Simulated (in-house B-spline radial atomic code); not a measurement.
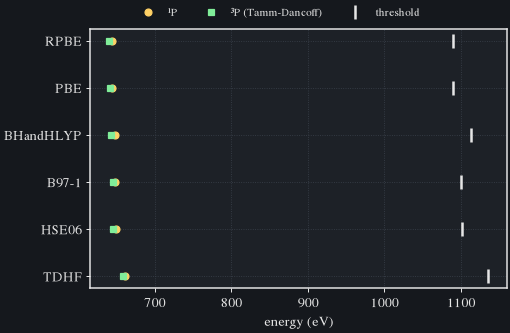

System: Mn¹⁵⁺ in [He] 2s2 2p6. All runs are linear response, non-relativistic, without spin-orbit coupling, computed with an in-house B-spline radial code. The plot shows the lowest ¹P (full response) and ³P (Tamm-Dancoff) excitations, 2p→3s, by B97-1, BHandHLYP, HSE06, PBE, RPBE and TDHF, with each method's ionisation threshold.

Question: How far do the methods spread?

Answer: The ¹P energy runs from 643.6 eV (RPBE) to 661.5 eV (TDHF), the ³P energy from 640.7 eV (RPBE) to 658.3 eV (TDHF). The gap between the two (full singlet less Tamm-Dancoff triplet) is smallest for B97-1 (2.75 eV) and largest for BHandHLYP (4.30 eV). The thresholds spread from 1089 eV to 1136 eV.

Timing: 6 timed runs behind this took 0.1 to 0.2 s of wall time each (median 0.1 s), on one thread of Intel Xeon 6975P-C (Granite Rapids). The hosts were shared with other jobs, which can slow a run.
